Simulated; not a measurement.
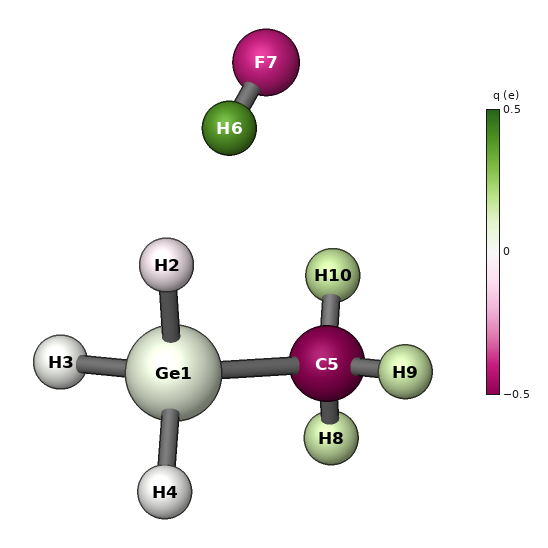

Atoms are coloured by their Mulliken charges. The computed structure is the end point of a PBE0-D4/def2-TZVP optimisation. Level of theory: RKS PBE0-D4/def2-TZVP.

Which atom carries the highest charge (most positive or least negative)?

Answer. H6 (0.38 e).

And the lowest?

Answer. C5 (−0.49 e).

Give the Mulliken charges atom by atom.

```
atom  value (e)
 Ge1       0.06
  H2      −0.05
  H3       0.01
  H4       0.01
  C5      −0.49
  H6       0.38
  F7      −0.40
  H8       0.15
  H9       0.15
 H10       0.17
```

Mulliken values depend strongly on the basis set and can even reverse the polarity of a bond.

Run time: the PBE0-D4/def2-TZVP run behind this (10 atoms in its input) needed 1.9 min of wall time on 4 threads of Intel Xeon at 2.5 GHz. The host was shared with other jobs. The program was a development build.
